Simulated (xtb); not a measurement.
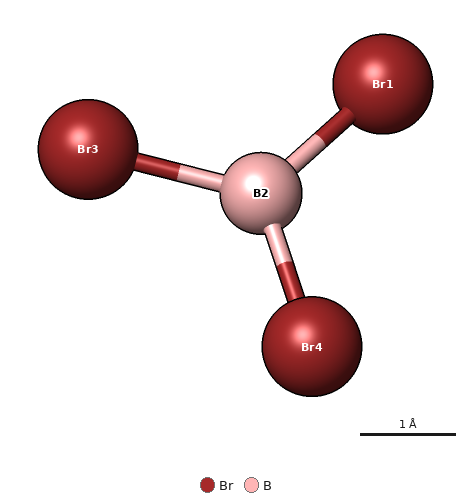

Fig. 1: The structure as given in the input (ball-and-stick view, seen at a tilt; atoms are numbered from 1 in the order of the input). Bond lengths as drawn: B–Br 1.88 Å.

# Calculation of the molecule and its ions, with input and output: BBr₃

System: BBr₃.
Method: GFN2-xTB (xtb 6.7.1 later snapshot).

The geometry was optimised with GFN2-xTB.

### Input file (start.xyz)
```
4

Br    -1.52656500    -0.93207800     0.57358600
B     -0.00000200     0.00000100    -0.00000300
Br     1.68784000    -0.44457900     0.69407700
Br    -0.16127200     1.37665600    -1.26766000
```

### File xcontrol
```
$chrg 0
$spin 0
$end
```

Run as:
```bash
xtb start.xyz --gfn2 --vipea --acc 30 --input xcontrol | tee run.log
```

### What the program printed
```
* xtb version 6.7.1
   ID    Z sym.   atoms
    1   35 Br     1, 3, 4
    2    5 B      2

           -------------------------------------------------
          |                Calculation Setup                |
           -------------------------------------------------

          program call               : xtb start.xyz --gfn2 --vipea --acc 30 --input xcontrol
          coordinate file            : start.xyz
          omp threads                :                     1

           -------------------------------------------------
          |                 G F N 2 - x T B                 |
           -------------------------------------------------

      * Hamiltonian:
        H0-scaling (s, p, d)           1.850000    2.230000    2.230000
        zeta-weighting                 0.500000
      * Dispersion:
        s8                             2.700000
        a1                             0.520000
        a2                             5.000000
        s9                             5.000000
      * Repulsion:
        kExp                           1.500000    1.000000
        rExp                           1.000000
      * Coulomb:
        alpha                          2.000000
        third order                    shell-resolved
        anisotropic                    true
        a3                             3.000000
        a5                             4.000000
        cn-shift                       1.200000
        cn-exp                         4.000000
        max-rad                        5.000000

          ...................................................
          :                      SETUP                      :
          :.................................................:
          :  # basis functions                  34          :
          :  # atomic orbitals                  31          :
          :  # shells                           11          :
          :  # electrons                        24          :
          :  max. iterations                   250          :
          :  Hamiltonian                  GFN2-xTB          :
          :  restarted?                      false          :
          :  GBSA solvation                  false          :
          :  PC potential                    false          :
          :  electronic temp.          300.0000000     K    :
          :  accuracy                   30.0000000          :
          :  -> integral cutoff          0.2000000E+02      :
          :  -> integral neglect         0.3000000E-06      :
          :  -> SCF convergence          0.3000000E-04 Eh   :
          :  -> wf. convergence          0.3000000E-02 e    :
          :  Broyden damping             0.4000000          :
          :  net charge                          0          :
          :  unpaired electrons                  0          :
          ...................................................

 iter      E             dE          RMSdq      gap      omega  full diag
   1    -13.1409632 -0.131410E+02  0.107E+01    6.37       0.0  T
   2    -13.1257010  0.152621E-01  0.151E+01    2.09       1.0  T
   3    -13.5776644 -0.451963E+00  0.680E+00    3.29       1.0  T
   4    -13.5672315  0.104329E-01  0.385E+00    3.34       1.0  T
   5    -13.5937803 -0.265488E-01  0.181E+00    3.68       1.0  T
   6    -13.5970350 -0.325463E-02  0.588E-01    3.87       1.0  T
   7    -13.5970791 -0.441240E-04  0.184E-01    3.81       1.0  T
   8    -13.5971593 -0.802283E-04  0.271E-02    3.85       1.8  T
   9    -13.5971595 -0.150532E-06  0.988E-03    3.85       5.1  T
  10    -13.5971595 -0.604278E-07  0.302E-03    3.85      16.5  T

   *** convergence criteria satisfied after 10 iterations ***

         #    Occupation            Energy/Eh            Energy/eV
      -------------------------------------------------------------
         1        2.0000           -0.8782428             -23.8982
       ...           ...                  ...                  ...
         6        2.0000           -0.5300771             -14.4241
         7        2.0000           -0.5081034             -13.8262
         8        2.0000           -0.4648924             -12.6504
         9        2.0000           -0.4648913             -12.6503
        10        2.0000           -0.4608288             -12.5398
        11        2.0000           -0.4608279             -12.5398
        12        2.0000           -0.4549698             -12.3804 (HOMO)
        13                         -0.3135465              -8.5320 (LUMO)
        14                         -0.1452664              -3.9529
        15                         -0.1330052              -3.6193
        16                         -0.1330051              -3.6193
        17                         -0.0166366              -0.4527
       ...                                ...                  ...
        31                          0.9629025              26.2019
      -------------------------------------------------------------
                  HL-Gap            0.1414234 Eh            3.8483 eV
             Fermi-level           -0.3842582 Eh          -10.4562 eV

 SCC (total)                   0 d,  0 h,  0 min,  0.004 sec
 SCC setup                      ...        0 min,  0.000 sec (  1.472%)
 Dispersion                     ...        0 min,  0.000 sec (  0.459%)
 classical contributions        ...        0 min,  0.000 sec (  0.113%)
 integral evaluation            ...        0 min,  0.001 sec ( 17.038%)
 iterations                     ...        0 min,  0.002 sec ( 53.777%)
 molecular gradient             ...        0 min,  0.001 sec ( 24.615%)
 printout                       ...        0 min,  0.000 sec (  2.232%)

         :::::::::::::::::::::::::::::::::::::::::::::::::::::
         ::                     SUMMARY                     ::
         :::::::::::::::::::::::::::::::::::::::::::::::::::::
         :: total energy             -13.570573621520 Eh    ::
         :: gradient norm              0.000011301233 Eh/a0 ::
         :: HOMO-LUMO gap              3.848325982811 eV    ::
         ::.................................................::
         :: SCC energy               -13.597159130528 Eh    ::
         :: -> isotropic ES            0.043111932476 Eh    ::
         :: -> anisotropic ES          0.007181758364 Eh    ::
         :: -> anisotropic XC         -0.018037059291 Eh    ::
         :: -> dispersion             -0.003890943759 Eh    ::
         :: repulsion energy           0.026585509009 Eh    ::
         :: add. restraining           0.000000000000 Eh    ::
         :: total charge              -0.000000000000 e     ::
         :::::::::::::::::::::::::::::::::::::::::::::::::::::

           -------------------------------------------------
          |        vertical delta SCC IP calculation        |
           -------------------------------------------------

 iter      E             dE          RMSdq      gap      omega  full diag
   1    -13.0265192 -0.130265E+02  0.568E+00    3.85       0.0  T
   2    -13.0275474 -0.102829E-02  0.303E+00    3.77       1.0  T
   3    -13.0210800  0.646746E-02  0.178E+00    4.24       1.0  T
   4    -13.0274559 -0.637589E-02  0.143E+00    3.91       1.0  T
   5    -13.0014115  0.260444E-01  0.406E+00    3.87       1.0  T
   6    -12.9973870  0.402446E-02  0.450E+00    3.84       1.0  T
   7    -13.0247491 -0.273621E-01  0.195E+00    3.88       1.0  T
   8    -13.0259885 -0.123940E-02  0.170E+00    3.89       1.0  T
   9    -13.0293035 -0.331491E-02  0.115E+00    3.91       1.0  T
  10    -13.0284034  0.900042E-03  0.119E+00    3.91       1.0  T
  11    -13.0299263 -0.152288E-02  0.810E-01    3.95       1.0  T
  12    -13.0300195 -0.931953E-04  0.308E-01    3.94       1.0  T
  13    -13.0300205 -0.104729E-05  0.104E-01    3.94       1.0  T
  14    -13.0300393 -0.187321E-04  0.691E-02    3.95       1.0  T
  15    -13.0300423 -0.302859E-05  0.280E-02    3.95       1.8  T
  16    -13.0300424 -0.132867E-06  0.155E-02    3.95       3.2  T
     SCC iter.                  ...        0 min,  0.003 sec
     gradient                   ...        0 min,  0.001 sec
------------------------------------------------------------------------
empirical IP shift (eV):    4.8455
delta SCC IP (eV):   10.5865
------------------------------------------------------------------------
           -------------------------------------------------
          |        vertical delta SCC EA calculation        |
           -------------------------------------------------

 iter      E             dE          RMSdq      gap      omega  full diag
   1    -13.6986661 -0.136987E+02  0.834E+00    4.70       0.0  T
   2    -13.7433837 -0.447176E-01  0.591E+00    3.36       1.0  T
   3    -13.7734261 -0.300424E-01  0.353E+00    3.90       1.0  T
   4    -13.7799975 -0.657143E-02  0.158E+00    3.62       1.0  T
   5    -13.7802180 -0.220522E-03  0.602E-01    3.69       1.0  T
   6    -13.7802120  0.597685E-05  0.364E-01    3.58       1.0  T
   7    -13.7805524 -0.340415E-03  0.266E-02    3.62       1.9  T
   8    -13.7805513  0.112706E-05  0.205E-02    3.62       2.4  T
   9    -13.7805525 -0.114680E-05  0.148E-03    3.62      33.7  T
     SCC iter.                  ...        0 min,  0.002 sec
     gradient                   ...        0 min,  0.001 sec
------------------------------------------------------------------------
empirical EA shift (eV):    4.8455
delta SCC EA (eV):    0.1449
------------------------------------------------------------------------
           -------------------------------------------------
          |                Property Printout                |
           -------------------------------------------------

    * Orbital Energies and Occupations

         #    Occupation            Energy/Eh            Energy/eV
      -------------------------------------------------------------
         1        2.0000           -0.6737406             -18.3334
         2        2.0000           -0.6737399             -18.3334
         3        2.0000           -0.6594562             -17.9447
         4        2.0000           -0.3376326              -9.1875
         5        2.0000           -0.2926507              -7.9634
         6        2.0000           -0.2926505              -7.9634
         7        2.0000           -0.2718896              -7.3985
         8        2.0000           -0.2453602              -6.6766
         9        2.0000           -0.2453597              -6.6766
        10        2.0000           -0.2433733              -6.6225
        11        2.0000           -0.2433730              -6.6225
        12        2.0000           -0.2394247              -6.5151
        13        1.0000           -0.0492006              -1.3388 (HOMO)
        14                          0.0837604               2.2792 (LUMO)
        15                          0.1049971               2.8571
        16                          0.1049976               2.8571
        17                          0.2083831               5.6704
        18                          0.2083835               5.6704
        19                          0.2124447               5.7809
        20                          0.2129204               5.7939
        21                          0.2129210               5.7939
        22                          0.2130746               5.7981
        23                          0.2130753               5.7981
        24                          0.2150203               5.8510
       ...                                ...                  ...
        31                          1.1895100              32.3682
      -------------------------------------------------------------
                  HL-Gap            0.1329611 Eh            3.6181 eV
             Fermi-level           -0.0635164 Eh           -1.7284 eV

     #   Z          covCN         q      C6AA      α(0)
     1  35          1.297    -0.442   197.691    22.670
     2   5          2.548     0.326    17.648     7.218
     3  35          1.297    -0.442   197.691    22.670
     4  35          1.297    -0.442   197.691    22.670

 Mol. C6AA /au·bohr⁶  :       2150.753301
 Mol. C8AA /au·bohr⁸  :     130964.428971
 Mol. α(0) /au        :         75.228937

Wiberg/Mayer (AO) data.
largest (>0.10) Wiberg bond orders for each atom

 ---------------------------------------------------------------------------
     #   Z sym  total        # sym  WBO       # sym  WBO       # sym  WBO
 ---------------------------------------------------------------------------
     1  35      0.962 --     2      0.919
     2   5      2.756 --     4      0.919     1      0.919     3      0.918
     3  35      0.962 --     2      0.918
     4  35      0.962 --     2      0.919
 ---------------------------------------------------------------------------

Topologies differ in total number of bonds
Writing topology from bond orders to xtbtopo.mol

molecular dipole:
                 x           y           z       tot (Debye)
 q only:       -0.000       0.000      -0.000
   full:       -0.000      -0.000       0.000       0.000
molecular quadrupole (traceless):
                xx          xy          yy          xz          yz          zz
 q only:       -3.969      -1.066       1.341      -1.184       6.126       2.628
  q+dip:       -8.882      -2.386       3.001      -2.650      13.709       5.882
   full:       -8.093      -2.174       2.734      -2.414      12.491       5.359

           -------------------------------------------------
          | TOTAL ENERGY              -13.753966552459 Eh   |
          | GRADIENT NORM               0.068460656530 Eh/α |
          | HOMO-LUMO GAP               3.618055151783 eV   |
           -------------------------------------------------

------------------------------------------------------------------------
------------------------------------------------------------------------
 total:
 *  cpu-time:     0 d,  0 h,  0 min,  0.019 sec
 * ratio c/w:     1.000 speedup
 SCF:
 *  cpu-time:     0 d,  0 h,  0 min,  0.012 sec
 * ratio c/w:     1.000 speedup
```

### Standard error
```
normal termination of xtb
```

### Summary

| quantity | value |
| --- | --- |
| outcome | converged |
| electrons treated | 24 |
| total energy | −13.570574 hartree |
| dispersion energy | −0.003891 hartree |
| basis functions | 34 |
| hardware | 1 thread of Arm Neoverse V1, 24 GiB of memory available, shared host |
| peak memory | 0.072 GiB |

Settings chosen away from the usual ones: method = gfn2-xtb; task = vipea; x = {"accuracy": 30}; geo = {"prev": "A"}. These settings are looser than, or depart from, a standard set-up, so the numbers are not reference values for this system.
